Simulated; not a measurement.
C2H8GaSb···C2H8GaSb ((Me2Ga-mu-SbH2)2)

Input file:

```
crystal:
  periodic: [false, false, false]
  atoms:
    - {symbol: Ga, position_ang: [-0.694442, 0.198845, 1.162125]}
    - {symbol: C, position_ang: [-0.738704, 2.107108, 1.675808]}
    - {symbol: C, position_ang: [-1.573831, -1.268671, 2.155964]}
    - {symbol: Sb, position_ang: [2.120543, -0.579141, 1.196534]}
    - {symbol: Ga, position_ang: [0.715537, -0.049223, -1.165192]}
    - {symbol: C, position_ang: [1.270751, 1.750813, -1.764310]}
    - {symbol: C, position_ang: [1.158232, -1.742975, -2.087083]}
    - {symbol: Sb, position_ang: [-2.205228, -0.036427, -1.181917]}
    - {symbol: H, position_ang: [-1.756980, 2.513302, 1.556459]}
    - {symbol: H, position_ang: [-0.455972, 2.209525, 2.736423]}
    - {symbol: H, position_ang: [-0.050831, 2.725474, 1.078361]}
    - {symbol: H, position_ang: [-1.130229, -1.343917, 3.161995]}
    - {symbol: H, position_ang: [-2.651287, -1.067610, 2.275392]}
    - {symbol: H, position_ang: [-1.452158, -2.240943, 1.654998]}
    - {symbol: H, position_ang: [1.485077, 0.131039, 2.627456]}
    - {symbol: H, position_ang: [1.471086, -2.111249, 1.606422]}
    - {symbol: H, position_ang: [1.019367, 1.878023, -2.830124]}
    - {symbol: H, position_ang: [2.361699, 1.871361, -1.657387]}
    - {symbol: H, position_ang: [0.779713, 2.558466, -1.199449]}
    - {symbol: H, position_ang: [0.781196, -2.622553, -1.543695]}
    - {symbol: H, position_ang: [2.249082, -1.846646, -2.209118]}
    - {symbol: H, position_ang: [0.704257, -1.740327, -3.091295]}
    - {symbol: H, position_ang: [-1.410015, 0.409521, -2.639477]}
    - {symbol: H, position_ang: [-1.996831, -1.703816, -1.518880]}
basis:
  gaussian: {orbitals: def2-TZVP, initial_orbitals: start.molden}
hamiltonian: {xc: pbe0, dispersion: d4}
scf: {omitted_lower_state_checks: [starts]}
output: {orbitals: {seedname: orbitals}}
```

Run with:

```sh
dft run in.yaml --threads 4 --pin off --events-out ev --progress --plain --max-ram 6963MiB
```

Geometry: r2SCAN-D4/def2-SVP; core potentials replace the inner electrons of Sb.

All numbers below come from an electronic-structure code, RKS PBE0-D4/def2-TZVP.

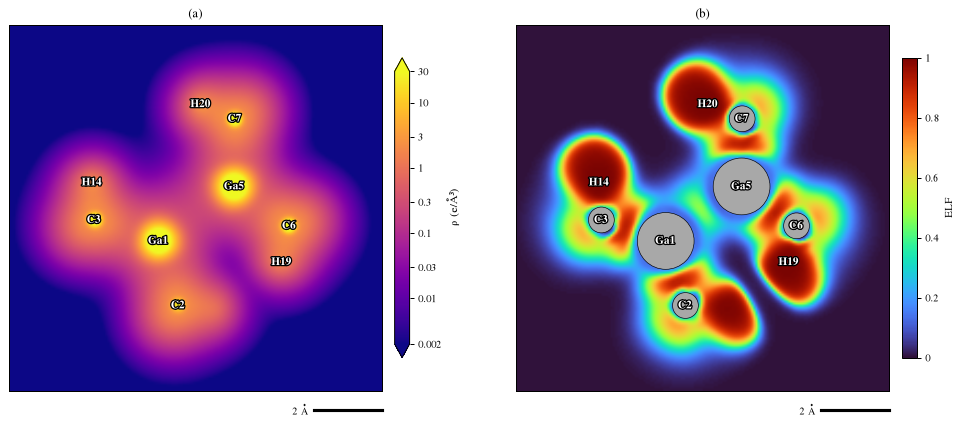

Figure 1. (a) electron density; (b) ELF on the plane of atoms C6, Ga5 and C7. Grey discs cover the atomic cores in the ELF map.

### Interpret the plot.

Atoms in the plane: Ga, C and H.
Ga1···Ga5 (2.73 Å): the density falls to about 0.24 e/Å³ on the way; the ELF is about 0.45 at the midpoint.
C–Ga (1.98 Å): ρ at the midpoint is about 0.76 e/Å³; the ELF peaks at about 0.90 in the valence shell of C, 0.6 Å from its nucleus, and is about 0.55 at the midpoint.
C–H (1.10 Å): ρ is about 1.9 e/Å³ halfway; the ELF climbs to about 1 towards the hydrogen, as it does in any bond to H (a covalent bond by its length).

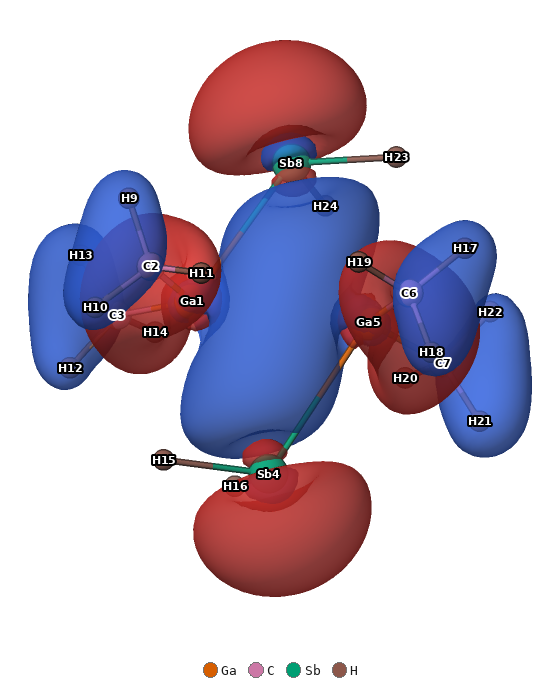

Figure 2. The HOMO−1 at ±0.06 Å⁻³ᐟ² (red and blue are the two phases), seen from one side.

### Describe this orbital and give its energy.

By Hirshfeld shares it lies mainly on Sb4 (about 15 %), Sb8 (about 15 %), Ga1 (about 15 %), Ga5 (about 15 %), C3 (about 5 %) and C7 (about 5 %). Its energy is −7.03 eV.

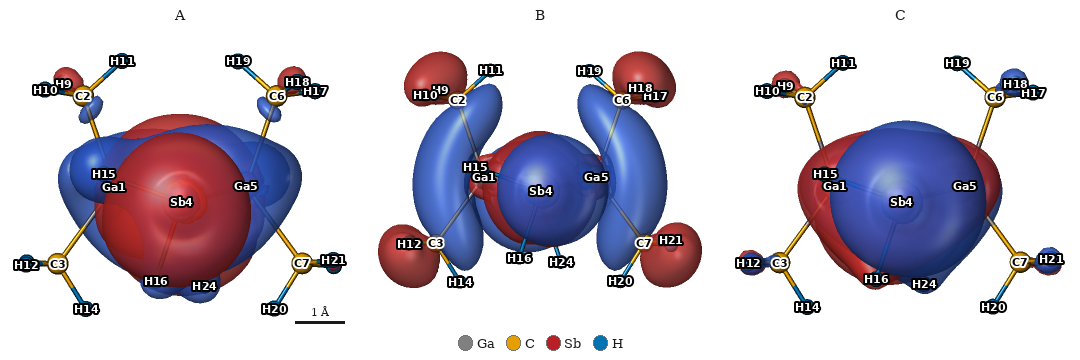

Figure 3. Three frontier orbitals at ±0.06 Å⁻³ᐟ² (blue and red are the two phases), in no order.

### Which picture is the HOMO−1, the HOMO and the LUMO?

B is the HOMO−1 (−7.03 eV). By Hirshfeld shares it lies mainly on Sb4 (about 15 %), Sb8 (about 15 %), Ga1 (about 15 %), Ga5 (about 15 %), C3 (about 5 %) and C7 (about 5 %). C is the HOMO (−6.49 eV). By Hirshfeld shares it lies mainly on Sb4 (about 35 %), Sb8 (about 35 %), Ga1 (about 10 %) and Ga5 (about 10 %). A is the LUMO (−1.59 eV). By Hirshfeld shares it lies mainly on Sb4 (about 30 %), Sb8 (about 30 %), Ga1 (about 15 %) and Ga5 (about 15 %).

### What is the HOMO–LUMO gap?

4.90 eV between the orbital energies.

Time and hardware: the PBE0-D4/def2-TZVP single point behind this (24 atoms in its input) took 25 s (wall time) on 4 threads of Arm Neoverse V2. The host was shared, and the program was a development build.
